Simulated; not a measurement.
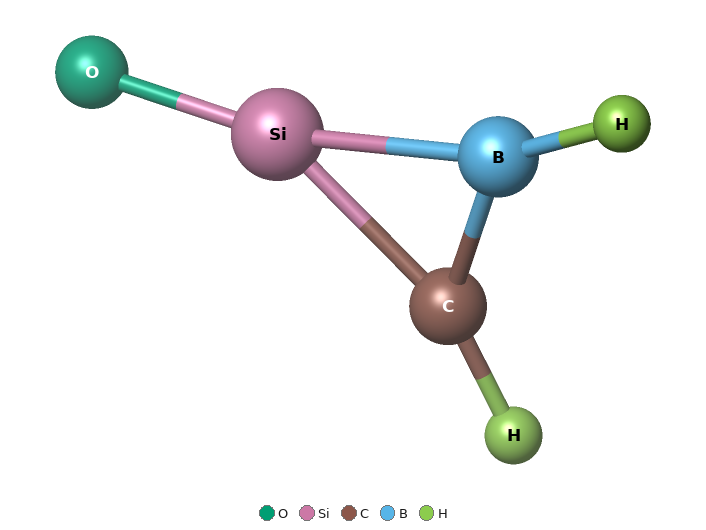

Charge −1, singlet. Computed geometry: PBE0-D4/def2-TZVPD optimisation. No frequency run is at hand to confirm it as a minimum. Level of theory: RKS PBE0-D4/def2-TZVPPD.

Give the HOMO energy (Kohn–Sham orbital) at this level.

−1.22 eV.

Run time: the PBE0-D4/def2-TZVPPD run behind this (6 atoms in its input) took 3.5 s of wall time on 2 threads of Arm Neoverse V1. The host was shared with other jobs. The program was a development build.
